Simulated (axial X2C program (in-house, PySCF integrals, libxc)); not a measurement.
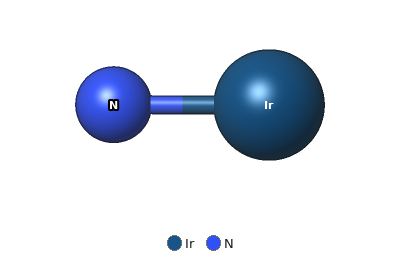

Fig. 1: The molecule at the reference distance of 1.637 Å.

**Relativistic diatomic calculation, with input and output: IrN⁻**

System: IrN⁻, single determinant with M_S = 1/2 and |Λ| = 1.
Method: BHandHLYP, spin-free X2C-1e, Ir dyall-av3z, N dyall-av3z (cores contracted) (axial X2C program (in-house, PySCF integrals, libxc)).

### Input
```
{"zs": [77, 7], "q": -1, "bas": ["dyall-av3z", "dyall-av3z"], "levels": ["PBE0", "HF", "B97-3", "BHandHLYP"], "cc": false, "r0": 1.75, "npts": 10, "nst": 2, "ntry": 6}
```

The line is the task of a batch: nuclear charges, charge, bases, the levels to run, a first guess of the distance and further settings. This report covers BHandHLYP without spin-orbit coupling. The log is that of the reference distance 1.637 Å.

The run was one of a batch that the task file lists, launched with:
```bash
python <driver script> task.json out
```

### Output
```
spin-free X2C-1e  BHandHLYP
basis functions 226  fitting functions 1216  grid points 5073
iter        total energy     max residual
   1     -17884.317228624     3.77e-01
   2     -17884.320984392     6.90e-03
   3     -17884.321558697     4.76e-02
   4     -17884.321591969     1.61e-02
   5     -17884.321738723     8.87e-03
   6     -17884.321749945     1.40e-03
   7     -17884.321757696     1.69e-03
   8     -17884.321759562     1.29e-04
   9     -17884.321760482     1.66e-04
  10     -17884.321761376     2.80e-04
  11     -17884.321761722     1.76e-04
  12     -17884.321761812     1.71e-05
  13     -17884.321761831     2.08e-05
  14     -17884.321761837     1.58e-05
converged
one-electron -24890.65339409  Coulomb 7191.92226079  exact exchange -177.03807619  xc functional -182.78988692  nuclear repulsion 174.23733457
```

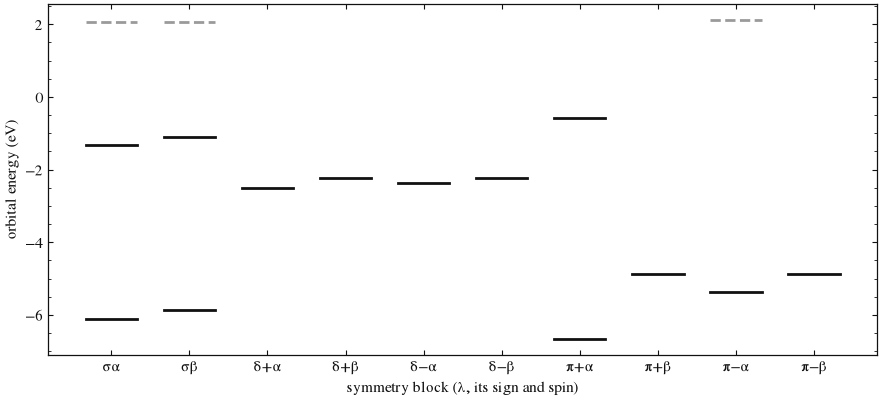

Fig. 2: Orbital energies near the frontier at 1.64 Å, filled (solid) and empty (dashed); a label such as π−α means λ = −1 and α spin. The highest filled orbital (π+α; 38 % Ir d, 35 % N p) lies at −0.59 eV, the lowest empty one (σβ; 99 % Ir p) at 2.06 eV.

### Outcome

```tsv
quantity	value
outcome	not converged in a step after the SCF shown
largest ⟨S²⟩ along the curve	0.77
hardware	1 thread of Arm Neoverse N1, 54 GiB of memory available, shared host
wall time	11 s
peak memory	0.48 GiB
```

### What went wrong

The SCF whose log is shown converged, but a later step did not. The run therefore gave no full result.
